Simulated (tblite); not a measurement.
Run report: As2, geometry relaxation

As2, SMILES [As]#[As], computed with GFN2-xTB, R-SCC, ALPB solvent acetone (tblite 0.8.0).

The geometry comes from this level: GFN2-xTB.

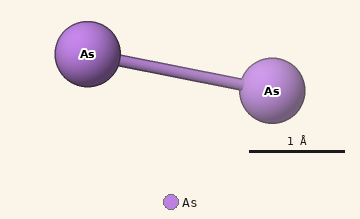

*The structure as given in the input (ball-and-stick view, seen at a tilt).*

Bond lengths as drawn: As–As 2.09 Å.

Summary:

| quantity | value |
| --- | --- |
| outcome | converged |
| total energy | −4.732503 hartree |
| largest force | 0.047 eV/Å |
| dipole moment | 0.00 D |
| hardware | 1 thread of Intel Xeon @ 2.70GHz, 189 GiB of memory available, shared host |
| wall time | 1.3 s |
| peak memory | 0.11 GiB |

Settings chosen away from the usual ones: fmax. These settings are looser than, or depart from, a standard set-up, so the numbers are not reference values for this system.

The input (job.py):
```python
"""GFN2-xTB geometry optimisation with ASE"""
import json
import numpy as np
from ase import Atom, Atoms
from tblite.ase import TBLite
from ase.units import Hartree
from ase.units import Debye
from ase.optimize import BFGS

molecule = Atoms([
    Atom("As", (0.000000, 0.000000, 0.000000)),
    Atom("As", (0.000000, 0.000000, 2.093970)),
])
start = molecule.get_positions()

molecule.calc = TBLite(
    method="GFN2-xTB",
    multiplicity=1,
    solvation=("alpb", "acetone"),
    verbosity=0,
)
opt = BFGS(molecule, trajectory="opt.traj", logfile="-")
done = opt.run(fmax=0.5, steps=400)
print("converged:", done, "after", opt.nsteps, "steps")
print(f"E: {molecule.get_potential_energy() / Hartree:.6f} Eh")
print(f"Dipole: {np.linalg.norm(molecule.get_dipole_moment()) / Debye:.4f} D")
print("Charges:", np.round(molecule.get_charges(), 4))
print("Final positions (angstrom):")
for a in molecule:
    print(f"{a.symbol:<2} {a.x:12.6f} {a.y:12.6f} {a.z:12.6f}")
print(f"largest displacement {np.linalg.norm(molecule.positions - start, axis=1).max():.4f} angstrom")
json.dump(dict(energy=molecule.get_potential_energy(), forces=molecule.get_forces().tolist(), dipole=molecule.get_dipole_moment().tolist(), charges=molecule.get_charges().tolist(),
               symbols=molecule.get_chemical_symbols(), start=start.tolist(), final=molecule.positions.tolist(), success=bool(done)), open("results.json", "w"))
```

Launch command:
```bash
python job.py
```

The program's output:
```
Step     Time          Energy          fmax
BFGS:    0 20:16:02     -128.777969        0.047015
converged: True after 0 steps
E: -4.732503 Eh
Dipole: 0.0000 D
Charges: [-0.  0.]
Final positions (angstrom):
As     0.000000     0.000000     0.000000
As     0.000000     0.000000     2.093970
largest displacement 0.0000 angstrom
```
